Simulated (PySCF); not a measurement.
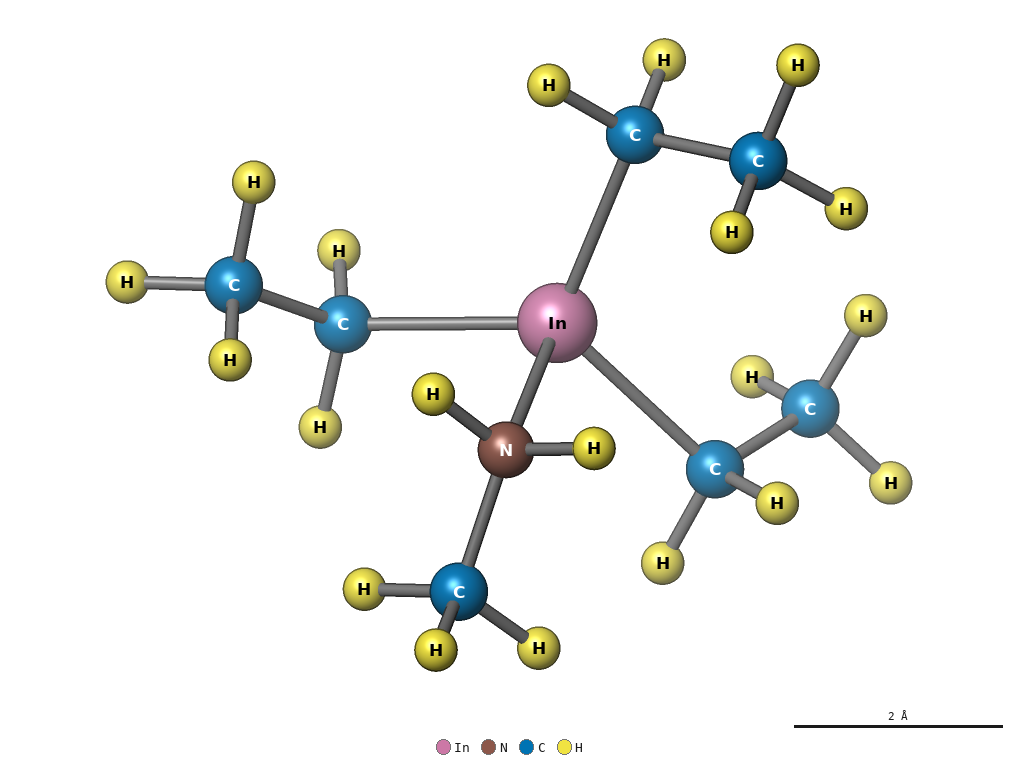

Depth is shown by fading: the farther an atom, the more it takes the colour of the background. The computed structure is the end point of a PBE0-D3(BJ)/def2-SVP optimisation. No frequency run is at hand to confirm it as a minimum. Masses are those of the most abundant isotopes; constants are for the rigid equilibrium geometry.

### Classify the rotor and give the rotational constants (MHz).

An asymmetric top (C1): A = 1014, B = 747, C = 707 MHz. Ray's parameter κ is −0.74, nearer the prolate limit.

Run time: the PBE0-D3(BJ)/def2-SVP geometry optimisation behind this took 4.9 min of wall time on 2 threads of Intel Xeon 6975P-C. Shared host.
